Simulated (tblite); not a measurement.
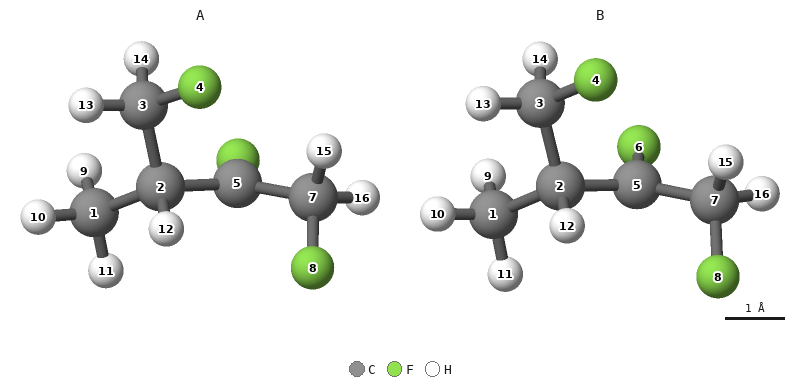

Two geometries of C5H8F3 (multiplicity 2), drawn at one scale. One is the start of a relaxation, the other its converged end. Style: ball-and-stick. Shown from a free direction.

Level of theory: GFN2-xTB geometry optimisation, gas phase in tblite. 

Which one is relaxed?

Answer. Structure B is the relaxed one. Over 77 geometry steps the energy falls by 0.112 eV. The largest move after the best rigid fit is that of F6, 0.27 Å. Largest moves by element: F 0.27 Å, H 0.22 Å, C 0.08 Å. Near-neighbour distances that change, for instance: C7–F8 1.354 → 1.386 Å, C2–C5 1.509 → 1.483 Å, C3–F4 1.348 → 1.371 Å, C1–C2 1.512 → 1.532 Å. Bond angles that change, for instance: C2–C5–C7 119.7° → 124.9°, F6–C5–C7 120.0° → 115.7°, F8–C7–H15 108.6° → 105.1°.

Time and hardware: the GFN2-xTB geometry optimisation behind this (16 atoms in its input) took 0.45 s (wall time) on one thread of Arm Neoverse V1, with a peak memory of 0.17 GiB. The host was shared, so the time is rough.
